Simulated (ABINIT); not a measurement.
System: Hf₂Pt, space group P6/mmm (No. 191), 3 atoms in the cell, cell taken from the last step of an earlier PBE relaxation by this program, which needn't have reached its minimum.

```cif
data_structure
_symmetry_space_group_name_H-M 'P6/mmm'
_symmetry_Int_Tables_number 191
_cell_length_a 4.7884
_cell_length_b 4.7884
_cell_length_c 2.8198
_cell_angle_alpha 90.000
_cell_angle_beta 90.000
_cell_angle_gamma 120.000
_cell_volume 55.99
loop_
_atom_site_label
_atom_site_type_symbol
_atom_site_symmetry_multiplicity
_atom_site_Wyckoff_symbol
_atom_site_fract_x
_atom_site_fract_y
_atom_site_fract_z
_atom_site_occupancy
Hf1 Hf 2 d 0.33333 0.66667 0.50000 1
Pt1 Pt 1 a 0.00000 0.00000 0.00000 1
```

ABINIT 10.8.3 (patched build); PBE, JTH PAW PBE v2.0, no spin polarisation, no spin-orbit coupling, 8×8×6 k mesh, 544 eV cutoff.

What will the band structure look like? The path is Γ–M–K–Γ–A–L–H–A.

A metal: 5 bands cross the Fermi level along this path. Bands cross the Fermi level on M–K, K–Γ, Γ–A, A–L, L–H and H–A, and not on Γ–M. At Γ the nearest levels lie 1.12 eV below and 0.76 eV above the Fermi level.

The k mesh is coarse (spacing up to 0.37 Å⁻¹), so the values aren't converged. Spin-orbit coupling is left out, which matters for Pt and Hf.

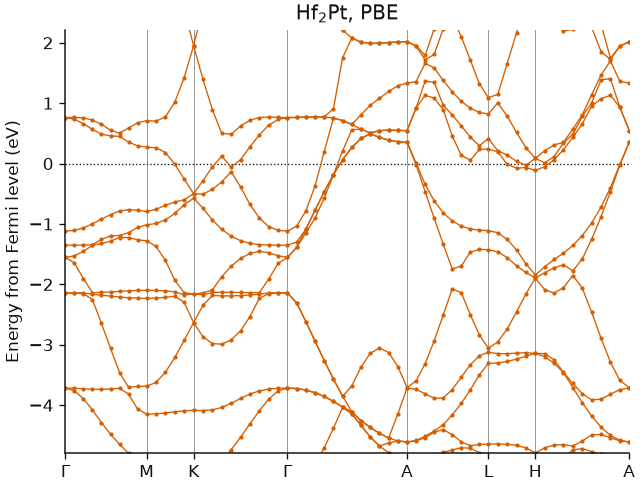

Band structure. Energies are counted from the Fermi level. The path runs straight from each named point to the next.

The PBE band structure behind this (3 atoms in its input) took 3.5 min on one thread of Arm Neoverse V1. Command: `abinit run.abi > log 2>&1`. The host was shared, so the time is rough.
